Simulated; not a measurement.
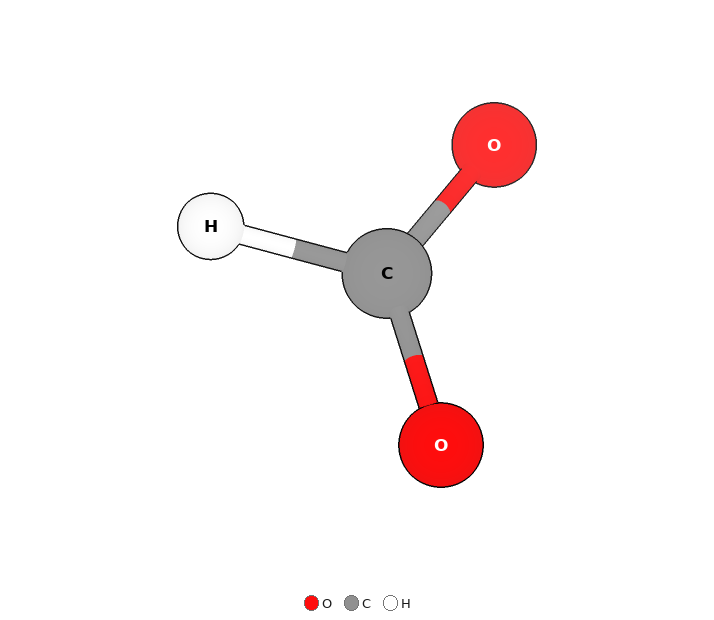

The picture shows the input geometry.

The calculation was set up as follows.

```yaml
crystal:
  periodic: [false, false, false]
  atoms:
    - {symbol: O, position_ang: [-1.182788, 0.021843, 0.421094]}
    - {symbol: C, position_ang: [-0.008471, -0.020600, 0.007907]}
    - {symbol: O, position_ang: [0.791724, -0.973042, -0.056011]}
    - {symbol: H, position_ang: [0.399525, 0.971800, -0.372991]}
basis:
  gaussian: {orbitals: def2-SVP}
total_charge: -1
hamiltonian: {xc: {name: PBE}}
md: {timestep: 1 fs, n_steps: 50, ensemble: nvt_nose_hoover, temperature: 700, initial_velocities: maxwell_boltzmann, seed: 161}
```

Command:

```sh
dft run in.yaml --threads 4 --pin off --events-out ev --progress --plain --max-ram 10444MiB
```

Result (its end):

```
mean field -5138.55231686 eV, -188.8383146086 hartree, gradient 1.8e-5 eV, S^2 0.000000; 1 other end points of the search recorded, 0 dependent functions left out
the calculation of the forces begins
reference -5138.55233388 eV, -188.8383152343 hartree; 12, 12 occupied and 35, 35 virtual orbitals, 502 factors
md step    50: t =    50.00 fs  T =   451.7 K  F+E_penalty+E_count = -5138.55231686 eV  E_kin = 0.116763 eV  conserved = -5138.44778584 eV  (24 SCF iters)
Total energy: -5138.55233388 eV, -188.8383152343 hartree
Atom 0 at    -1.177525     0.006413     0.416358 Å, force    -0.230491     0.708205    -0.067628 eV/Å
Atom 1 at     0.009026    -0.014237     0.008992 Å, force    -1.364655     1.436208     0.156833 eV/Å
Atom 2 at     0.770322    -0.971146    -0.051365 Å, force     1.879727    -1.063688    -0.422536 eV/Å
Atom 3 at     0.447201     1.110794    -0.384484 Å, force    -0.284581    -1.080725     0.333331 eV/Å
Dipole moment:     0.042772     0.011656    -0.017183 e Å
```

The calculation finished and met its thresholds.

Cost: the calculation behind this (4 atoms in its input) took 6.5 s of wall time on 4 threads of Intel Xeon 6975P-C. The host was shared, so the time is rough. The program was a development build.
